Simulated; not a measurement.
# An Al vacancy in corundum Al2O3, 119 atoms, charge 0

Aim: the barrier for an atom's jump, from a relaxed start and a climbing-image band; single points by other levels frame it (PBEsol and HSE06).

Program: an electronic-structure code, PAW, plane waves. These are calculated values, not measurements.

## 1. Starting point

119 atoms (47 Al, 72 O); a = 9.548 Å, b = 9.548 Å, c = 13.014 Å, α = 90.00°, β = 90.00°, γ = 120.00°. All atoms were shaken off their sites by about 0.02 Å along each axis. Defect site 1: (0.500, 0.500, 0.352). Starting moments add up to 1 μB.

Plan of the steps: (2) PBEsol relaxation at the single k point (¼, ¼, ¼), on 1 × NVIDIA GB200 with 8 threads of Arm Neoverse-V2; (3) HSE06 single point at the single k point (¼, ¼, ¼), on 1 × NVIDIA GB200 with 8 threads of Arm Neoverse-V2; (4) PBEsol band at the single k point (¼, ¼, ¼), on 1 × NVIDIA GB200 with 8 threads of Arm Neoverse-V2; (5) HSE06 single point at the single k point (¼, ¼, ¼), on 1 × NVIDIA GB200 with 8 threads of Arm Neoverse-V2.

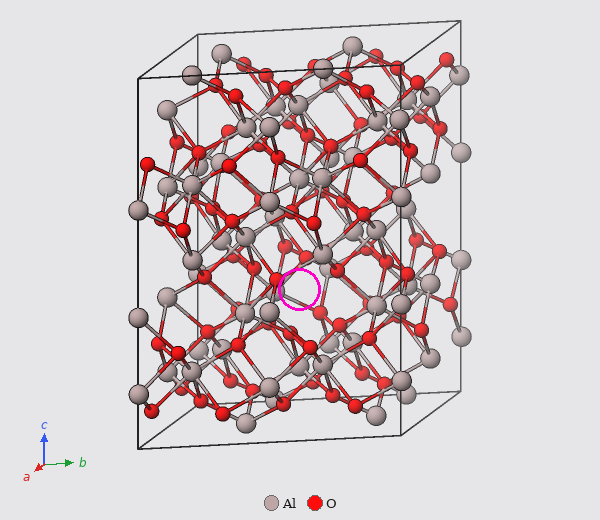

The starting cell, seen slightly off an axis (aluminium light grey, oxygen red). Rings mark the defect. Atoms on faces are repeated.

## 2. PBEsol relaxation in the fixed cell

in.yaml reads:

```yaml
crystal:
  lattice:
    - [9.547862, 0.000000, 0.000000]
    - [-4.773931, 8.268691, 0.000000]
    - [0.000000, 0.000000, 13.013576]
  atoms:
    - { symbol: Al, position: [0.335690, 0.169463, 0.184105] }
    - { symbol: Al, position: [0.335242, 0.665779, 0.184041] }
    - { symbol: Al, position: [0.832246, 0.166493, 0.182707] }
    - { symbol: Al, position: [0.831550, 0.664514, 0.183359] }
    - { symbol: Al, position: [0.163661, 0.331567, 0.021010] }
    - { symbol: Al, position: [0.168128, 0.831553, 0.018045] }
    - { symbol: Al, position: [0.665704, 0.335270, 0.017471] }
    - { symbol: Al, position: [0.663494, 0.829682, 0.019459] }
    - { symbol: Al, position: [0.168256, 0.331985, 0.314248] }
    - { symbol: Al, position: [0.173892, 0.837079, 0.312466] }
    - { symbol: Al, position: [0.664950, 0.330847, 0.314097] }
    - { symbol: Al, position: [0.667405, 0.831972, 0.316685] }
    - { symbol: Al, position: [0.164808, 0.330546, 0.516806] }
    - { symbol: Al, position: [0.161744, 0.828987, 0.518033] }
    - { symbol: Al, position: [0.669579, 0.334037, 0.520724] }
    - { symbol: Al, position: [0.666143, 0.830965, 0.520684] }
    - { symbol: Al, position: [0.999404, 0.001536, 0.354109] }
    - { symbol: Al, position: [0.002022, 0.500828, 0.351299] }
    - { symbol: Al, position: [0.499432, 0.997625, 0.349836] }
    - { symbol: Al, position: [0.999228, 0.002894, 0.147147] }
    - { symbol: Al, position: [0.999286, 0.500185, 0.147580] }
    - { symbol: Al, position: [0.504015, 0.999194, 0.148945] }
    - { symbol: Al, position: [0.499942, 0.499674, 0.145788] }
    - { symbol: Al, position: [0.999790, 0.001599, 0.643957] }
    - { symbol: Al, position: [0.996191, 0.500109, 0.648144] }
    - { symbol: Al, position: [0.501926, 0.999055, 0.647810] }
    - { symbol: Al, position: [0.494398, 0.498336, 0.650333] }
    - { symbol: Al, position: [0.999892, 0.994724, 0.852513] }
    - { symbol: Al, position: [0.000412, 0.501017, 0.850738] }
    - { symbol: Al, position: [0.493872, 0.996244, 0.854458] }
    - { symbol: Al, position: [0.497457, 0.495461, 0.850128] }
    - { symbol: Al, position: [0.333025, 0.163054, 0.686757] }
    - { symbol: Al, position: [0.332392, 0.668062, 0.683892] }
    - { symbol: Al, position: [0.832806, 0.168406, 0.686186] }
    - { symbol: Al, position: [0.832061, 0.662760, 0.687051] }
    - { symbol: Al, position: [0.330273, 0.165497, 0.477448] }
    - { symbol: Al, position: [0.330877, 0.667802, 0.483397] }
    - { symbol: Al, position: [0.832885, 0.169570, 0.483353] }
    - { symbol: Al, position: [0.831139, 0.664718, 0.480908] }
    - { symbol: Al, position: [0.330437, 0.165859, 0.980365] }
    - { symbol: Al, position: [0.333316, 0.664772, 0.982605] }
    - { symbol: Al, position: [0.837424, 0.168363, 0.982840] }
    - { symbol: Al, position: [0.829310, 0.665601, 0.981703] }
    - { symbol: Al, position: [0.165379, 0.333715, 0.812988] }
    - { symbol: Al, position: [0.166171, 0.833454, 0.812225] }
    - { symbol: Al, position: [0.671383, 0.337677, 0.815835] }
    - { symbol: Al, position: [0.667711, 0.835280, 0.814791] }
    - { symbol: O, position: [0.150386, 0.994750, 0.252422] }
    - { symbol: O, position: [0.149750, 0.499695, 0.247861] }
    - { symbol: O, position: [0.653157, 0.999292, 0.242979] }
    - { symbol: O, position: [0.654088, 0.500485, 0.253249], spin: 0.167 }
    - { symbol: O, position: [0.335128, 0.014497, 0.084539] }
    - { symbol: O, position: [0.330297, 0.513682, 0.082926] }
    - { symbol: O, position: [0.832861, 0.013990, 0.081759] }
    - { symbol: O, position: [0.837116, 0.516426, 0.083225] }
    - { symbol: O, position: [0.999885, 0.153371, 0.252799] }
    - { symbol: O, position: [0.000893, 0.655371, 0.250472] }
    - { symbol: O, position: [0.499076, 0.151136, 0.251145] }
    - { symbol: O, position: [0.499027, 0.653381, 0.250792], spin: 0.167 }
    - { symbol: O, position: [0.350200, 0.349001, 0.250811], spin: 0.167 }
    - { symbol: O, position: [0.345822, 0.844114, 0.250330] }
    - { symbol: O, position: [0.845526, 0.345584, 0.249950] }
    - { symbol: O, position: [0.847569, 0.845130, 0.249636] }
    - { symbol: O, position: [0.179372, 0.165750, 0.080372] }
    - { symbol: O, position: [0.179712, 0.666364, 0.082339] }
    - { symbol: O, position: [0.681060, 0.166873, 0.085752] }
    - { symbol: O, position: [0.681004, 0.668517, 0.082425] }
    - { symbol: O, position: [0.180632, 0.017066, 0.583485] }
    - { symbol: O, position: [0.180871, 0.513544, 0.580739] }
    - { symbol: O, position: [0.682139, 0.016768, 0.583216] }
    - { symbol: O, position: [0.679147, 0.511117, 0.583371] }
    - { symbol: O, position: [0.165205, 0.173052, 0.416216] }
    - { symbol: O, position: [0.165286, 0.680440, 0.417074] }
    - { symbol: O, position: [0.664948, 0.176795, 0.417872] }
    - { symbol: O, position: [0.670581, 0.684058, 0.417241], spin: 0.167 }
    - { symbol: O, position: [0.014258, 0.335722, 0.416512] }
    - { symbol: O, position: [0.013099, 0.834057, 0.415476] }
    - { symbol: O, position: [0.512594, 0.330928, 0.417928], spin: 0.167 }
    - { symbol: O, position: [0.516557, 0.834708, 0.416870] }
    - { symbol: O, position: [0.014704, 0.178245, 0.914310] }
    - { symbol: O, position: [0.015973, 0.680641, 0.917813] }
    - { symbol: O, position: [0.518255, 0.185632, 0.917694] }
    - { symbol: O, position: [0.512507, 0.677081, 0.918259] }
    - { symbol: O, position: [0.000032, 0.346807, 0.751186] }
    - { symbol: O, position: [0.001631, 0.846759, 0.748017] }
    - { symbol: O, position: [0.498918, 0.349689, 0.749353] }
    - { symbol: O, position: [0.505837, 0.852516, 0.748809] }
    - { symbol: O, position: [0.484152, 0.319395, 0.082990] }
    - { symbol: O, position: [0.487307, 0.820542, 0.083917] }
    - { symbol: O, position: [0.985953, 0.319338, 0.081561] }
    - { symbol: O, position: [0.985621, 0.823364, 0.084016] }
    - { symbol: O, position: [0.488836, 0.168193, 0.582736] }
    - { symbol: O, position: [0.487231, 0.664720, 0.584039] }
    - { symbol: O, position: [0.984809, 0.168189, 0.582498] }
    - { symbol: O, position: [0.989864, 0.666820, 0.583841] }
    - { symbol: O, position: [0.331223, 0.318111, 0.582786] }
    - { symbol: O, position: [0.335187, 0.819960, 0.582066] }
    - { symbol: O, position: [0.833260, 0.320530, 0.583104] }
    - { symbol: O, position: [0.838202, 0.821971, 0.584454] }
    - { symbol: O, position: [0.319543, 0.485122, 0.417210], spin: 0.167 }
    - { symbol: O, position: [0.320688, 0.991836, 0.416142] }
    - { symbol: O, position: [0.818435, 0.486105, 0.417664] }
    - { symbol: O, position: [0.817952, 0.983284, 0.414083] }
    - { symbol: O, position: [0.323902, 0.333429, 0.915583] }
    - { symbol: O, position: [0.321637, 0.832245, 0.916542] }
    - { symbol: O, position: [0.819086, 0.330305, 0.918772] }
    - { symbol: O, position: [0.818292, 0.828787, 0.912005] }
    - { symbol: O, position: [0.351314, 0.001183, 0.750629] }
    - { symbol: O, position: [0.343771, 0.495883, 0.750373] }
    - { symbol: O, position: [0.848044, 0.001895, 0.750158] }
    - { symbol: O, position: [0.845437, 0.497532, 0.750326] }
    - { symbol: O, position: [0.153230, 0.151500, 0.749544] }
    - { symbol: O, position: [0.152021, 0.655767, 0.750199] }
    - { symbol: O, position: [0.649667, 0.152502, 0.752326] }
    - { symbol: O, position: [0.653611, 0.654632, 0.751869] }
    - { symbol: O, position: [0.164225, 0.483558, 0.914977] }
    - { symbol: O, position: [0.163152, 0.983573, 0.914735] }
    - { symbol: O, position: [0.663215, 0.483382, 0.916985] }
    - { symbol: O, position: [0.668970, 0.988243, 0.912959] }
  symmetry: { detect: false }
kpoints:
  mp_grid: { grid: [1, 1, 1], shift: [0.25, 0.25, 0.25] }
hamiltonian:
  xc: pbesol
magnetization:
  spin_polarized: true
scf:
  occupations: { method: fermi_dirac, width: 0.01 }
relax:
  f_tol: 0.03
  max_steps: 80
  escape_saddle: false
  adjacent_minimum: "off"
output:
  forces: true
  eigenvalues: true
  populations: true
```

Launch:

```bash
$ dft run in.yaml --threads 8 --pin off --max-ram 118750MiB --runs-dir r --events-out ev --progress --plain --backend cuda --devices 0, --max-vram 170GiB
```

The log of the run:

```text
Pseudopotentials: kind: paw
Functional definition: PBEsol
  exchange = pbesol_x
  correlation = pbesol_c
Crystal: 119 atoms, lattice volume = 1027.400 Å³
Basis set: ecut = 420 eV, 20023 PW (Γ), exchange–correlation on 128×128×180 points (8 copies of the dense FFT grid, shifted against one another)
Bands: 407, of which v1, the nominal top of the filled ones, is band 287 counted from 1 (286 counted from 0)
Symmetry: 1 space group operations
k-points: 1
Non-local potential: Al, projectors of the file, l = 0: 2, l = 1: 2, l = 2: 1
Non-local potential: O, projectors of the file, l = 0: 2, l = 1: 2, l = 2: 1
PAW form: soft (Blöchl's): semilocal exchange-correlation on the pseudo side does not see the compensation charge
PAW frozen core: Al, regenerated for the run's functional, and the local potential with it (the file was generated under x = pbe(κ = 0.804, μ = 0.2195149727645171), c = pbe(β = 0.06672455060314922))
PAW frozen core: O, regenerated for the run's functional, and the local potential with it (the file was generated under x = pbe(κ = 0.804, μ = 0.2195149727645171), c = pbe(β = 0.06672455060314922))
PAW one-centre angular grid: Al, 110 points (default); XC on 64 Gauss nodes
PAW one-centre angular grid: O, 110 points (default); XC on 64 Gauss nodes
Initial density: superposition of atomic densities (chi_scale 0.1, normalization cell, long waves kept (reshape's long-wave potential 0.32 eV rms))
Starting moments: Σ|m| = 1.002 μB on 6 of 119 sites
Initial wavefunctions: pseudopotential atomic-orbital guess
Functional: x = pbesol(κ = 0.804, μ = 0.12345679012345678), c = pbesol(β = 0.046)
SCF iter   1: F=—  HF=-65245.728011 eV  |F-HF|=—  |Δ(HF+E_count)|=         —  Δρ=5.91e-2 (↑5.81e-2 ↓5.91e-2)  dr2=1.38e2  dr2_m=2.04e-1  M=1.007 μB ∫|m|=1.084 μB  β_m=0.30  ethr=3.10e-3  ⟨swp⟩=6.0  Hψ=3414  notcnv=0  defer=168
preconditioner: auto → Resta (q_TF=auto, 2.475 Å⁻¹)  ε∞=3.4  [insulator: Δε(μ)=0.114 eV  Ē_g=18.066 eV  σ=0.010 eV  W_gap=0.99  n_scr=250 (ndim 8)  ℏωp=27.7 eV  f_vac=0.000  D(μ)=0.70/eV (n_scr^D=0)  ε∞_Penn≈3.4]
spin=Collinear: Resta preconditioning applied to the charge; magnetization (m = ρ↑ − ρ↓) channel mixes plain (no charge-response kernel on spin).
[... 19 lines of SCF cycles left out ...]
SCF iter  19: F=-65205.088136 eV  HF=-65206.865492 eV  |F-HF|=1.78e0  |Δ(HF+E_count)|=   3.88e-2  Δρ=1.30e-2 (↑1.63e-3 ↓1.30e-2)  dr2=2.18e0  dr2_m=3.81e-1  M=3.000 μB ∫|m|=3.189 μB  β_m=0.15  ethr=1.53e-5  ⟨swp⟩=2.5  Hψ=1252  notcnv=0  defer=230  recentre
SCF iter  20: F=-65206.523394 eV  HF=-65206.784763 eV  |F-HF|=2.61e-1  |Δ(HF+E_count)|=   8.07e-2  Δρ=3.95e-3 (↑1.53e-3 ↓3.95e-3)  dr2=3.06e-1  dr2_m=2.64e-2  M=3.000 μB ∫|m|=3.160 μB  β_m=0.25  ethr=1.53e-5  ⟨swp⟩=3.0  Hψ=1442  notcnv=0  defer=230
at 1 of the mixer's solves, the last at iteration 17, it left a direction of its history that read negative out of its fit and stepped the other way along it
[... from here the SCF cycle lines were not kept, up to the last twenty ...]
relax step   1: F+E_penalty+E_count = -65206.78960945 eV  Δ(F+E_penalty+E_count) = +0.000e0 eV  max|allowed force component| = 2.681e0 eV/Å  Δτ_max = 0.0000 Å  (36 SCF iters, dr2 threshold 2.25e-5 eV, accepted)
[... 5 lines left out ...]
[... 21 lines left out ...]
  E_hartree    = 8810.511528
  E_xc         = -7222.430280
  E_vxc        = -8270.837806  (∫ρ·V_xc dr)
  E_paw        = -32384.851217  (= ΣΔE_a)
  E_vpaw       = -2790.690237  (= ΣTr[D̂ρ^β])
  E_aug_tail   = 0.181317  (compensation charges beyond the density's cutoff)
  E_ewald      = -28429.948922
  E_core_change = 3.440264  (= ΣΔE_core)
  E_smearing   = -0.001493  (= −TS)
  E_closure    = -0.000000  (closes the sum)
  Σ components = -65209.369558   (vs F -65209.369558, Δ=0.00e0)
--- Forces (eV/Å), atoms counted from 1 ---
  atom   1  Al     0.00660967     0.01409327     0.00400426
  atom   2  Al    -0.00634113     0.00021795    -0.00606588
[... 6 atoms left out ...]
  atom   9  Al    -0.00442145    -0.00084659    -0.00058543
[... 1 atom left out ...]
  atom  11  Al     0.01237976    -0.00090012    -0.01902444
  atom  12  Al    -0.01087040    -0.00605581    -0.01847416
[... 10 atoms left out ...]
  atom  23  Al    -0.00628095    -0.01961416     0.00830075
[... 13 atoms left out ...]
  atom  37  Al     0.00488207     0.02582106    -0.00646650
  atom  38  Al     0.00521301     0.01036235     0.01841808
[... 12 atoms left out ...]
  atom  51  O      0.00580209    -0.01587618    -0.01557483
[... 7 atoms left out ...]
  atom  59  O      0.00149884    -0.00330250    -0.00519583
  atom  60  O      0.01197364    -0.00122518     0.00589823
[... 14 atoms left out ...]
  atom  75  O      0.00308020     0.01619243     0.00900075
[... 2 atoms left out ...]
  atom  78  O      0.00413931     0.00227614    -0.01651103
[... 21 atoms left out ...]
  atom 100  O      0.00275491     0.00506782    -0.00765152
[... 19 atoms left out ...]
  max |Σ_I F_I| component: 4.40e-5 eV/Å
--- Band table (eV) ---
[... 2 lines left out ...]
--- Relaxed structure (6 steps of the walk, 6 accepted, 0 SCFs on fresh bases) ---
  F+E_penalty+E_count = -65209.36955770 eV   max|allowed force component| = 2.582e-2 eV/Å
  atoms:
    - { symbol: Al, position: [0.3333700170319067, 0.1624873746375803, 0.1834928137407451] }
    - { symbol: Al, position: [0.3297168866765331, 0.6664709999962031, 0.18359732007105387] }
[... 6 atoms left out ...]
    - { symbol: Al, position: [0.176691907390611, 0.33685181378679746, 0.31402138316689227] }
[... 2 atoms left out ...]
    - { symbol: Al, position: [0.660164364242094, 0.8227892602189835, 0.3142671430260558] }
[... 10 atoms left out ...]
    - { symbol: Al, position: [0.4997156799128698, 0.499767868072696, 0.15752166711852367] }
[... 27 atoms left out ...]
    - { symbol: O, position: [0.6621190035437257, 0.4998320744756818, 0.2412639133071018] }
[... 7 atoms left out ...]
    - { symbol: O, position: [0.4993410106669837, 0.6609710823749188, 0.2417919888248866] }
    - { symbol: O, position: [0.3383495878545761, 0.3376680049314392, 0.2414950394903153] }
[... 14 atoms left out ...]
    - { symbol: O, position: [0.6838552799906081, 0.6990175796035136, 0.41755451525575343] }
[... 2 atoms left out ...]
    - { symbol: O, position: [0.5158838620484917, 0.3155087861373127, 0.4178675284343213] }
[... 21 atoms left out ...]
    - { symbol: O, position: [0.29982857759386766, 0.4837726106773822, 0.4175777969760202] }
[... 19 atoms left out; the next input holds them all, rounded ...]
--- Löwdin populations: 119 sites ---
  site symbol       q [e]    m [muB]
     0     Al      1.7353    -0.0063
     1     Al      1.7353    -0.0062
[... 6 atoms left out ...]
     8     Al      1.7229    -0.0138
[... 2 atoms left out ...]
    11     Al      1.7235    -0.0130
[... 10 atoms left out ...]
    22     Al      1.7371    -0.0128
[... 27 atoms left out ...]
    50      O      6.6748     0.2972
[... 7 atoms left out ...]
    58      O      6.6913     0.2646
    59      O      6.6869     0.2741
[... 14 atoms left out ...]
    74      O      6.6235     0.4170
[... 2 atoms left out ...]
    77      O      6.6087     0.4449
[... 21 atoms left out ...]
    99      O      6.6144     0.4336
[... 19 atoms left out ...]
  spilling = 0.008040 (of n_electrons = 573.000000)
```

It took 8.9 s on 1 × NVIDIA GB200 with 8 threads of Arm Neoverse-V2, shared host; peak host memory 1.9 GiB.

The walk:

```
accepted step  energy change (eV)  largest force component (eV/Å)  SCF cycles
            1               0.000                           2.681          36
            2              -1.640                           2.007          15
            3              -2.536                           0.383          15
            4              -2.572                           0.133          12
            5              -2.579                           0.049          14
            6              -2.580                           0.026          14
```

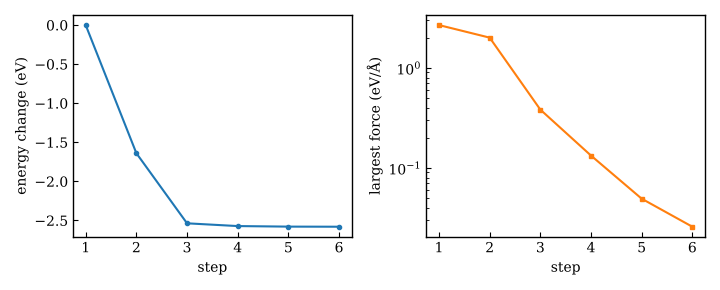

Energy and largest force component along the relaxation.

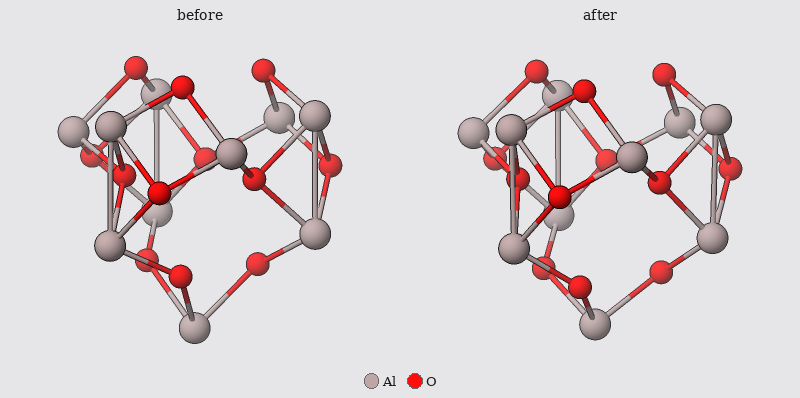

The atoms within about 4 Å of the defect, before and after.

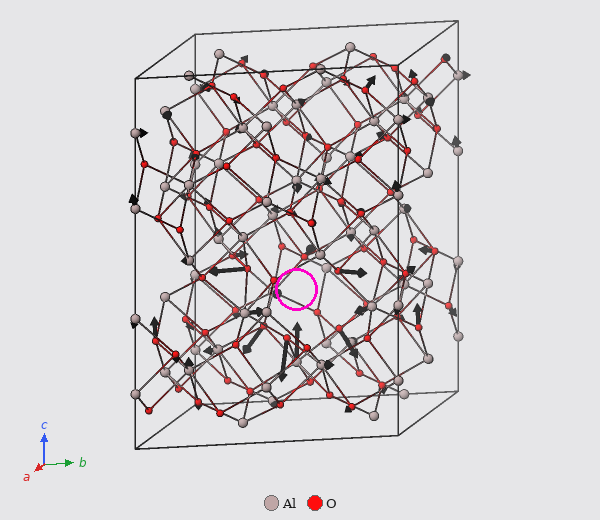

The relaxed cell; black arrows show the larger shifts of the atoms, drawn 9 times longer.

Distances from the vacant site:

```csv
atom,before (Å),after (Å),own shift (Å)
O75,1.897,2.021,0.136
O100,1.861,2.027,0.182
O78,1.884,2.031,0.165
O59,1.974,2.105,0.137
O60,1.949,2.112,0.164
O51,1.952,2.116,0.175
Al23,2.684,2.532,0.153
Al12,2.783,2.714,0.086
```

Spacing of the frontier levels at the single k point (¼, ¼, ¼): 0.09 eV (7.567 to 7.653 eV).

Largest Löwdin moments: O78 +0.45, O100 +0.43, O75 +0.42, O51 +0.30, O60 +0.27, O59 +0.27.

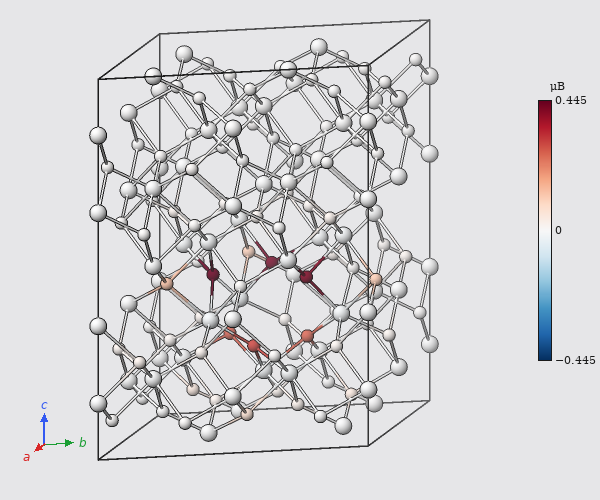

The cell with each atom coloured by its Löwdin moment.

(Part 1 of 3 ends here.)
